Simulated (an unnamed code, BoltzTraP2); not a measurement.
**K3SBr (invented, antiperovskite type): deformation potentials from strained cells**

What does a small strain do to the gap and valleys of K3SBr (invented, antiperovskite type)? The cell was relaxed beforehand at this level; its volume lies 19.4 % under that of the starting entry.

Method: DFT PBE, scalar-relativistic, plane waves, PAW, in the unnamed code.

**1. The starting structure**

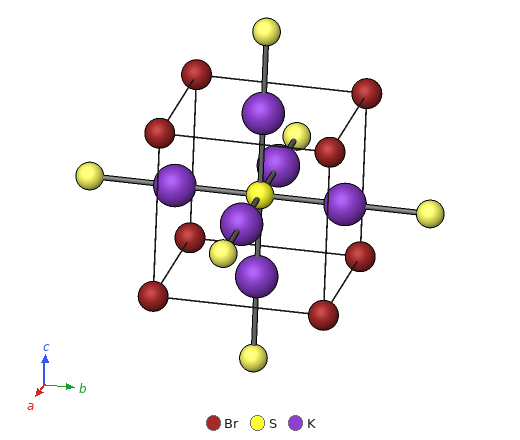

Start, viewed slightly off an axis; bromine red, sulfur yellow, potassium purple. Some periodic images of atoms are drawn too.

**2. Tighter thresholds**

The runs that follow take small differences, which need a base closer to rest than an ordinary relaxation gives.

The input, input.yaml:

```yaml
crystal:
  lattice:
    - [5.9943754532, 0.0, 0.0]
    - [0.0, 5.9943754532, 0.0]
    - [0.0, 0.0, 5.9943754532]
  atoms:
    - { symbol: Br, position: [0.0, 0.0, 0.0] }
    - { symbol: S, position: [0.5, 0.5, 0.5] }
    - { symbol: K, position: [0.5, 0.5, 0.0] }
    - { symbol: K, position: [0.5, 0.0, 0.5] }
    - { symbol: K, position: [0.0, 0.5, 0.5] }
kpoints:
  mp_grid: { grid: [6, 6, 6] }
hamiltonian:
  xc: pbe
scf:
  occupations: { method: fixed }
output:
  forces: true
  stress: true
  eigenvalues: true
relax:
  adjacent_minimum: "off"
  f_tol: 0.001
  max_steps: 60
  cell: { stress_tol: 0.01 }
```

The run is started by

```bash
> dft run input.yaml --threads 4 --pin off --max-ram 9216MiB --backend cpu --events-out ev --progress --plain --runs-dir out
```

Numbers of over 12 decimals in the logs are rounded to 6 here.

The program printed:

```text
Engine: dft, aarch64-unknown-linux-gnu
Pseudopotentials: kind: paw
Pseudopotential: Br, paw, valence charge 7, recommended cutoff 420 eV (normal), Br.paw
Pseudopotential: S, paw, valence charge 6, recommended cutoff 420 eV (normal), S.paw
Pseudopotential: K, paw, valence charge 9, recommended cutoff 420 eV (normal), K.paw
Functional definition: PBE
  parameter kappa = 0.804
[...]
cell:  # Å, volume = 215.3931 Å³
    - [5.9943754532, 0.0, 0.0]
    - [0.0, 5.9943754532, 0.0]
    - [0.0, 0.0, 5.9943754532]
  atoms:
    - { symbol: Br, position: [0.0, 0.0, 0.0] }
    - { symbol: S, position: [0.500000, 0.500000, 0.500000] }
    - { symbol: K, position: [0.500000, 0.500000, 0.0] }
    - { symbol: K, position: [0.500000, 0.0, 0.500000] }
    - { symbol: K, position: [0.0, 0.500000, 0.500000] }
[key lines of the parts left out:]
SCF converged after 6 iterations
Free energy (F): -8304.711583 eV
Fermi energy:    1.602340 eV
P = ⅓ Tr σ = -0.0025 GPa (-0.025 kbar)
```

Wall time 3.7 s (4 threads of Arm Neoverse V2, shared host); peak memory 0.54 GiB.

Little changed from the start: no atom moved by 0.005 Å and no cell edge by 0.1 %.

Numbers from this step:

```yaml
free_energy: -8304.7116 eV
pressure: -0.002510 GPa
energy_per_atom: -1660.9423 eV
volume_per_atom: 43.08 Å³
vbm_k: 0, 0, 0
cbm_k: 0, 0, 0
gap_on_the_ground_state_mesh: 1.726 eV
direct_gap_on_the_ground_state_mesh: 1.726 eV
```

**3. Curvature at the band edges**

The curvature is taken from levels at small steps around each extremum, in 13 directions and at two step lengths.

input.yaml, the sections that differ from step 2:

```yaml
scf:
  occupations: { method: gaussian, width: 0.01 }
  n_extra_bands: 11
output:
  eigenvalues: true
  eigenstates:
    kpoints:
      - [0.0, 0.0, 0.0]
      - [0.007632276, 0.0, 0.0]
      - [0.0, 0.007632276, 0.0]
      - [0.0, 0.0, 0.007632276]
      - [0.005396834, 0.005396834, 0.0]
      - [0.005396834, -0.005396834, 0.0]
      - [0.005396834, 0.0, 0.005396834]
      - [0.005396834, 0.0, -0.005396834]
      [... 98 more points cut here ...]
checkpoint:
  read: start.run
  write: ck
  compress: false
  write_wavefunctions: false
  write_every: 100000
# crystal, kpoints, hamiltonian: as in step 2
# relax: removed
```

The program printed:

```text
Warning: checkpoint.read: basis.xc_grid differs: saved 2, current 1 (points along each axis for each point of the dense box; where the key is left out runs that use forces, runs that use the stress, dielectric runs by a finite field, finite-displacement phonons, runs of phonons.displacement_patterns under a GGA or a meta-GGA, phonons by method: dfpt, dielectric runs by the response, runs on support functions, runs on [...]
[...]
--- Band table (eV; the first three rows and the last of 20) ---
  k-point 0: bands = [... 16 lower, -0.1780, 1.6023, 1.6023, 1.6023, 3.3277, 5.5247, 5.5247, 6.4254, ... 7 higher]
  k-point 1: bands = [... 16 lower, -0.1780, 1.3936, 1.5802, 1.5802, 3.5851, 5.6154, 5.6587, 6.4988, ... 7 higher]
  k-point 2: bands = [... 16 lower, -0.1778, 1.0408, 1.5371, 1.5371, 4.1790, 5.5730, 6.0094, 6.6854, ... 7 higher]
  k-point 19: bands = [... 16 lower, -0.2690, 0.8062, 0.8062, 0.8062, 6.2252, 6.2770, 6.2770, 6.2770, ... 7 higher]
[key lines of the parts left out:]
SCF converged after 3 iterations
Free energy (F): -8304.711839 eV
Fermi energy:    2.465067 eV
```

Wall time 8.6 s (4 threads); peak memory 0.62 GiB; 34 s of CPU time.

Numbers from this step:

| Item | Value |
| --- | --- |
| free energy | -8304.7118 eV |
| energy per atom | -1660.9424 eV |
| gap | 1.725 eV |
| gap on the ground-state mesh | 1.725 eV |
| direct gap on the ground-state mesh | 1.725 eV |
| least direct gap at the extrema | 1.725 eV |

Principal masses from central differences at 0.008 and 0.03 1/Å; none where several bands meet, where no mass tensor could be fitted or where the gap at the point is too small for a parabola. Band extrema:

| band | point | k1 | k2 | k3 | valleys in the zone | degeneracy | E - E_VBM (eV) | direct gap there (eV) | m1 (m_e) | m2 (m_e) | m3 (m_e) | DOS mass of one valley (m_e) | conductivity mass (m_e) | non-parabolicity (1/eV) |
| --- | --- | --- | --- | --- | --- | --- | --- | --- | --- | --- | --- | --- | --- | --- |
| conduction | Γ | 0 | 0 | 0 | 1 | 1 | 1.725 | 1.725 | 0.408 | 0.408 | 0.408 | 0.408 | 0.408 | - |
| valence | Γ | 0 | 0 | 0 | 1 | 3 | 0 | 1.725 | - | - | - | - | - | - |

The refined gap is 1.725 eV, within a few meV of the value on the ground-state mesh. The valence top is threefold here, which spin–orbit coupling would split.

**4. Strained cell: uniform, +0.5 %**

Uniform scaling of the cell gives the volume potentials and the stiffness against it.

The cell differs from the one that the last finished run ended in (a 5.994 → 6.024 Å, b 5.994 → 6.024 Å, c 5.994 → 6.024 Å).

The input, input.yaml:

```yaml
crystal:
  lattice:
    - [6.0243473305, 0.0, 0.0]
    - [0.0, 6.0243473305, 0.0]
    - [0.0, 0.0, 6.0243473305]
  atoms:
    - { symbol: Br, position: [0.0, 0.0, 0.0] }
    - { symbol: S, position: [0.5, 0.5, 0.5] }
    - { symbol: K, position: [0.5, 0.5, 0.0] }
    - { symbol: K, position: [0.5, 0.0, 0.5] }
    - { symbol: K, position: [0.0, 0.5, 0.5] }
kpoints:
  mp_grid: { grid: [4, 4, 4] }
hamiltonian:
  xc: pbe
scf:
  occupations: { method: gaussian, width: 0.01 }
  n_extra_bands: 9
output:
  forces: true
  stress: true
  eigenvalues: true
  eigenstates: { kpoints: [[0.0, 0.0, 0.0], [0.0, 0.0, 0.0]] }
  write_potential: true
  volumetric_format: npy
```

The program printed:

```text
[...]
Crystal: 5 atoms, lattice volume = 218.640 Å³
Basis set: ecut = 420 eV, 4337 PW (Γ), exchange–correlation on 90×90×90 points (8 copies of the dense FFT grid, shifted against one another)
Bands: 29, of which v1, the nominal top of the filled ones, is band 20 counted from 1 (19 counted from 0)
Symmetry: 48 space group operations
[...]
k-points: 10 of 64
[...]
k-point 0: bands = [... 16 lower, -0.2359, 1.5136, 1.5136, 1.5136, 3.2349, 5.4406, 5.4406, 6.3468, ... 5 higher]
  k-point 1: bands = [... 16 lower, -0.2355, 1.1313, 1.4715, 1.4715, 3.7574, 5.5524, 5.7293, 6.5031, ... 5 higher]
  k-point 2: bands = [... 16 lower, -0.2350, 0.8148, 1.4307, 1.4307, 4.6248, 5.0710, 6.1871, 6.7344, ... 5 higher]
  k-point 9: bands = [... 16 lower, -0.3244, 0.7421, 0.7421, 0.7421, 6.1285, 6.1714, 6.1714, 6.1714, ... 5 higher]
[key lines of the parts left out:]
SCF converged after 6 iterations
Free energy (F): -8304.709231 eV
Fermi energy:    2.374291 eV
P = ⅓ Tr σ = -0.1809 GPa (-1.809 kbar)
```

Wall time 1.4 s (4 threads); peak memory 0.51 GiB; 5 s of CPU time.

From the run's Fermi level; bands 1 to 20 are filled. Levels at the listed points:

| k1 | k2 | k3 | band 18 (eV) | band 19 (eV) | band 20 (eV) | band 21 (eV) | band 22 (eV) | band 23 (eV) |
| --- | --- | --- | --- | --- | --- | --- | --- | --- |
| 0 | 0 | 0 | -0.8607 | -0.8607 | -0.8607 | 0.8606 | 3.066 | 3.066 |
| 0 | 0 | 0 | -0.8607 | -0.8607 | -0.8607 | 0.8606 | 3.066 | 3.066 |

The pressure is -0.18 GPa.

The run ends at a pressure of -0.18 GPa.

**5. Strained cell: uniform, -0.5 %**

The opposite sign, so that central differences cancel the even orders.

The cell differs from the one that the last finished run ended in (a 6.024 → 5.964 Å, b 6.024 → 5.964 Å, c 6.024 → 5.964 Å).

input.yaml, as its differences from that of step 4:

```diff
@@ -2,5 +2,5 @@
   lattice:
-    - [6.0243473305, 0.0, 0.0]
-    - [0.0, 6.0243473305, 0.0]
-    - [0.0, 0.0, 6.0243473305]
+    - [5.9644035759, 0.0, 0.0]
+    - [0.0, 5.9644035759, 0.0]
+    - [0.0, 0.0, 5.9644035759]
   atoms:
```

The program printed:

```text
[...]
Crystal: 5 atoms, lattice volume = 212.178 Å³
Basis set: ecut = 420 eV, 4139 PW (Γ), exchange–correlation on 80×80×80 points (8 copies of the dense FFT grid, shifted against one another)
Bands: 29, of which v1, the nominal top of the filled ones, is band 20 counted from 1 (19 counted from 0)
Symmetry: 48 space group operations
[...]
k-points: 10 of 64
[...]
k-point 0: bands = [... 16 lower, -0.1185, 1.6954, 1.6954, 1.6954, 3.4241, 5.6126, 5.6126, 6.5054, ... 5 higher]
  k-point 1: bands = [... 16 lower, -0.1187, 1.2910, 1.6497, 1.6497, 3.9592, 5.7509, 5.9064, 6.6654, ... 5 higher]
  k-point 2: bands = [... 16 lower, -0.1189, 0.9562, 1.6056, 1.6056, 4.8247, 5.3205, 6.3667, 6.9021, ... 5 higher]
  k-point 9: bands = [... 16 lower, -0.2118, 0.8734, 0.8734, 0.8734, 6.3236, 6.3845, 6.3845, 6.3845, ... 5 higher]
[key lines of the parts left out:]
SCF converged after 6 iterations
Free energy (F): -8304.709224 eV
Fermi energy:    2.559771 eV
P = ⅓ Tr σ = 0.1910 GPa (1.910 kbar)
```

The job ended after 1.3 s (4 threads; peak memory 0.47 GiB; 4.5 s of CPU time).

From the run's Fermi level; bands 1 to 20 are filled. Levels at the listed points:

| k1 | k2 | k3 | band 18 (eV) | band 19 (eV) | band 20 (eV) | band 21 (eV) | band 22 (eV) | band 23 (eV) |
| --- | --- | --- | --- | --- | --- | --- | --- | --- |
| 0 | 0 | 0 | -0.8644 | -0.8644 | -0.8644 | 0.8643 | 3.053 | 3.053 |
| 0 | 0 | 0 | -0.8644 | -0.8644 | -0.8644 | 0.8643 | 3.053 | 3.053 |

The pressure is 0.19 GPa.

The run ends at a pressure of 0.19 GPa.

**6. Strained cell: along z, +0.5 %**

A stretch along z lowers the symmetry: it can split degenerate edges and shift valleys on the z axis against those on x and y.

The cell differs from the one that the last finished run ended in (a 5.964 → 5.994 Å, b 5.964 → 5.994 Å, c 5.964 → 6.024 Å).

input.yaml, as its differences from that of step 5:

```diff
@@ -2,5 +2,5 @@
   lattice:
-    - [5.9644035759, 0.0, 0.0]
-    - [0.0, 5.9644035759, 0.0]
-    - [0.0, 0.0, 5.9644035759]
+    - [5.9943754532, 0.0, 0.0]
+    - [0.0, 5.9943754532, 0.0]
+    - [0.0, 0.0, 6.0243473305]
   atoms:
```

The program printed:

```text
[...]
Crystal: 5 atoms, lattice volume = 216.470 Å³
Basis set: ecut = 420 eV, 4193 PW (Γ), exchange–correlation on 90×90×90 points (8 copies of the dense FFT grid, shifted against one another)
Bands: 29, of which v1, the nominal top of the filled ones, is band 20 counted from 1 (19 counted from 0)
Symmetry: 16 space group operations
[...]
k-points: 18 of 64
[...]
k-point 0: bands = [... 16 lower, -0.1962, 1.5632, 1.5781, 1.5781, 3.2971, 5.4886, 5.5064, 6.3958, ... 5 higher]
  k-point 1: bands = [... 16 lower, -0.1960, 1.1805, 1.5357, 1.5357, 3.8223, 5.6064, 5.7937, 6.5611, ... 5 higher]
  k-point 2: bands = [... 16 lower, -0.1958, 0.8638, 1.4948, 1.4948, 4.6897, 5.1406, 6.2464, 6.7895, ... 5 higher]
  k-point 17: bands = [... 16 lower, -0.2860, 0.7843, 0.7843, 0.7867, 6.1927, 6.2372, 6.2372, 6.2507, ... 5 higher]
[key lines of the parts left out:]
SCF converged after 6 iterations
Free energy (F): -8304.710558 eV
Fermi energy:    2.437603 eV
P = ⅓ Tr σ = -0.0620 GPa (-0.620 kbar)
```

Run time: 2 s. Hardware: 4 threads; peak memory 0.54 GiB.

From the run's Fermi level; bands 1 to 20 are filled. Levels at the listed points:

| k1 | k2 | k3 | band 18 (eV) | band 19 (eV) | band 20 (eV) | band 21 (eV) | band 22 (eV) | band 23 (eV) |
| --- | --- | --- | --- | --- | --- | --- | --- | --- |
| 0 | 0 | 0 | -0.8744 | -0.8595 | -0.8595 | 0.8595 | 3.051 | 3.069 |
| 0 | 0 | 0 | -0.8744 | -0.8595 | -0.8595 | 0.8595 | 3.051 | 3.069 |

At this level the gap is 1.72 eV on the k-mesh of the self-consistent run, which can miss the band edges.

**7. Strained cell: along z, -0.5 %**

The opposite sign, so that central differences cancel the even orders.

The cell differs from the one that the last finished run ended in (c 6.024 → 5.964 Å).

input.yaml, as its differences from that of step 6:

```diff
@@ -4,3 +4,3 @@
     - [0.0, 5.9943754532, 0.0]
-    - [0.0, 0.0, 6.0243473305]
+    - [0.0, 0.0, 5.9644035759]
   atoms:
```

The program printed:

```text
[...]
Crystal: 5 atoms, lattice volume = 214.316 Å³
Basis set: ecut = 420 eV, 4151 PW (Γ), exchange–correlation on 90×90×80 points (8 copies of the dense FFT grid, shifted against one another)
Bands: 29, of which v1, the nominal top of the filled ones, is band 20 counted from 1 (19 counted from 0)
Symmetry: 16 space group operations
[...]
k-points: 18 of 64
[...]
k-point 0: bands = [... 16 lower, -0.1561, 1.6286, 1.6286, 1.6443, 3.3601, 5.5459, 5.5638, 6.4451, ... 5 higher]
  k-point 1: bands = [... 16 lower, -0.1596, 1.2403, 1.5831, 1.5831, 3.8924, 5.6959, 5.8410, 6.6062, ... 5 higher]
  k-point 2: bands = [... 16 lower, -0.1594, 0.9057, 1.5392, 1.5392, 4.7581, 5.2491, 6.3064, 6.8460, ... 5 higher]
  k-point 17: bands = [... 16 lower, -0.2495, 0.8275, 0.8297, 0.8297, 6.2577, 6.3034, 6.3174, 6.3174, ... 5 higher]
[key lines of the parts left out:]
SCF converged after 6 iterations
Free energy (F): -8304.710557 eV
Fermi energy:    2.502195 eV
P = ⅓ Tr σ = 0.0621 GPa (0.621 kbar)
```

Elapsed: 1.9 s, on 4 threads; peak memory 0.52 GiB; 7.1 s of CPU time.

From the run's Fermi level; bands 1 to 20 are filled. Levels at the listed points:

| k1 | k2 | k3 | band 18 (eV) | band 19 (eV) | band 20 (eV) | band 21 (eV) | band 22 (eV) | band 23 (eV) |
| --- | --- | --- | --- | --- | --- | --- | --- | --- |
| 0 | 0 | 0 | -0.8736 | -0.8736 | -0.8579 | 0.8579 | 3.044 | 3.062 |
| 0 | 0 | 0 | -0.8736 | -0.8736 | -0.8579 | 0.8579 | 3.044 | 3.062 |

The run ends at a pressure of 0.06 GPa.

**8. Strained cell: shear along [111], +0.5 %**

A shear along [111] gives the trigonal potential and C44.

The cell differs from the one that the last finished run ended in (c 5.964 → 5.995 Å, α 90.0 → 89.4°, β 90.0 → 89.4°, γ 90.0 → 89.4°).

input.yaml, as its differences from that of step 7:

```diff
@@ -2,5 +2,5 @@
   lattice:
-    - [5.9943754532, 0.0, 0.0]
-    - [0.0, 5.9943754532, 0.0]
-    - [0.0, 0.0, 5.9644035759]
+    - [5.9943754532, 0.0299718773, 0.0299718773]
+    - [0.0299718773, 5.9943754532, 0.0299718773]
+    - [0.0299718773, 0.0299718773, 5.9943754532]
   atoms:
```

The program printed:

```text
[...]
Crystal: 5 atoms, lattice volume = 215.377 Å³
Basis set: ecut = 420 eV, 4193 PW (Γ), exchange–correlation on 90×90×90 points (8 copies of the dense FFT grid, shifted against one another)
Bands: 29, of which v1, the nominal top of the filled ones, is band 20 counted from 1 (19 counted from 0)
Symmetry: 12 space group operations
[...]
k-points: 13 of 64
[...]
k-point 0: bands = [... 16 lower, -0.1758, 1.5982, 1.6068, 1.6068, 3.3287, 5.5265, 5.5265, 6.4109, ... 5 higher]
  k-point 1: bands = [... 16 lower, -0.1769, 1.2107, 1.5580, 1.5621, 3.8575, 5.6512, 5.8177, 6.5812, ... 5 higher]
  k-point 2: bands = [... 16 lower, -0.1771, 0.8852, 1.5163, 1.5189, 4.7242, 5.1943, 6.2768, 6.8154, ... 5 higher]
  k-point 12: bands = [... 16 lower, -0.2673, 0.7921, 0.8155, 0.8155, 6.2026, 6.2389, 6.3089, 6.3089, ... 5 higher]
[key lines of the parts left out:]
SCF converged after 6 iterations
Free energy (F): -8304.710357 eV
Fermi energy:    2.467758 eV
P = ⅓ Tr σ = -0.0015 GPa (-0.015 kbar)
```

It took 1.6 s on 4 threads; peak memory 0.52 GiB; 5.8 s of CPU time.

[end of part 1 of 2]

[Launcher and loader lines and one remark on files are left out of these logs.]

[Logs are printed without paths, hosts, clocks, repeated set-up lines and the standing remarks that a program may print on its own settings, such as how far it seeks lower states.]

[Hosts, paths, dates, database ids (printed as entryN), source tags and the programs' standing remarks are cut or masked in the printed files.]
